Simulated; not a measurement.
FGeH3NP (SMILES [F]/[Ge-]=[NH+]/P)

Input

```
crystal:
  periodic: [false, false, false]
  atoms:
    - {symbol: F, position_ang: [1.498418, 1.517157, 0.329685]}
    - {symbol: Ge, position_ang: [0.798263, 0.238072, 1.327552]}
    - {symbol: "N", position_ang: [0.054772, -0.638764, -0.102137]}
    - {symbol: P, position_ang: [-0.861467, -2.092240, 0.059637]}
    - {symbol: H, position_ang: [-0.266434, -2.895186, -0.966418]}
    - {symbol: H, position_ang: [-1.999906, -1.778411, -0.750926]}
    - {symbol: H, position_ang: [0.203854, -0.228898, -1.025024]}
basis:
  gaussian:
    orbitals: def2-TZVPD
output: {forces: true, orbitals: {seedname: orbitals}}
hamiltonian:
  xc: {name: PBE0}
```

Command:

```sh
dft run input.yaml --threads 2 --pin off --max-ram 4350MiB --events-out events.jsonl --progress --plain --runs-dir runs
```

Geometry: PBE0-D3(BJ)/def2-SVP.

Computed with isolated molecule in a Gaussian basis; Kohn-Sham density functional theory, functional PBE0.

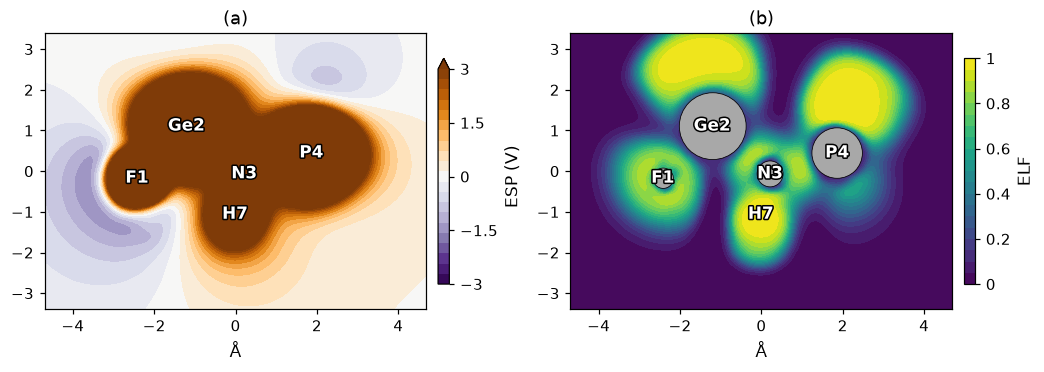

Figure 1. (a) electrostatic potential; (b) ELF on the plane of atoms Ge2, N3 and H7. Grey discs cover the atomic cores in the ELF map.

What do the fields say about this system?

The section cuts through F, Ge, N, P and H sites.
P–N (1.73 Å): the ELF peaks at about 0.90 between the atoms: a polar covalent bond.
Ge–F (1.77 Å): the ELF peaks at about 0.80 in the valence shell of F, 0.5 Å from its nucleus, and is about 0.25 at the midpoint.
Ge–N (1.83 Å): the ELF peaks at about 0.90 in the valence shell of N, 0.6 Å from its nucleus, and is about 0.45 at the midpoint.
N–H (1.02 Å): the ELF climbs to about 1 towards the hydrogen, as it does in any bond to H; a covalent bond by its length.
The ELF also peaks beside F1 and P4, away from the bonds: lone-pair regions.
In this plane, outside the dense part of the molecule, the potential is most negative (−1.5 V) near F1.

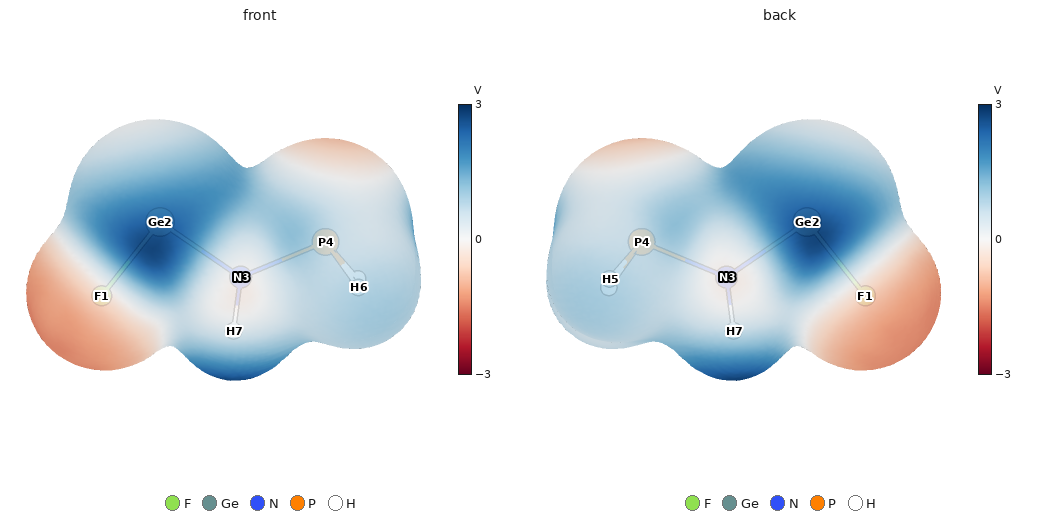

Figure 2. The molecular electrostatic potential painted on the density surface at 0.004 e/bohr³, seen from the front and from behind; the colour scale runs from red (negative) to blue (positive).

Which sites attract a positive test charge, and which a negative one?

A positive charge is drawn to the negative regions and a negative charge to the positive ones. The most negative region (about −1.4 V) lies over F1, the most positive (about +2.7 V) over Ge2 and H7.

How polar is the molecule by this calculation?

Its dipole moment is 1.45 D.

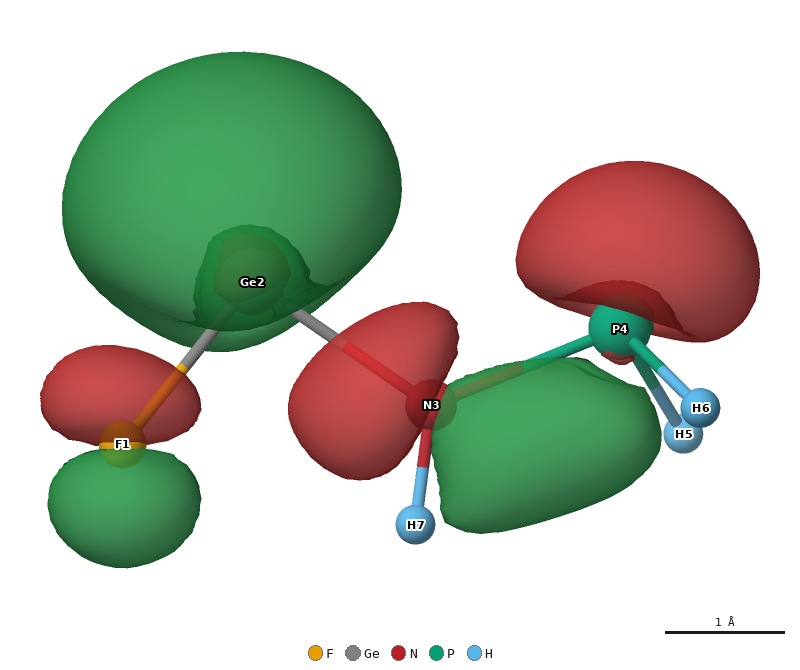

Figure 3. The HOMO−1 at ±0.1 Å⁻³ᐟ² (green and red are the two phases), seen across its widest extent.

Describe this orbital and give its energy.

By Hirshfeld shares it lies mainly on Ge2 (about 60 %), P4 (about 15 %), N3 (about 10 %) and F1 (about 10 %). Its energy is −8.06 eV.

Run time: the run behind this (7 atoms in its input) needed 3.6 s of wall time on 2 threads of Intel Xeon 6975P-C (Granite Rapids). The host was shared, so the time is rough. The program was a development build.
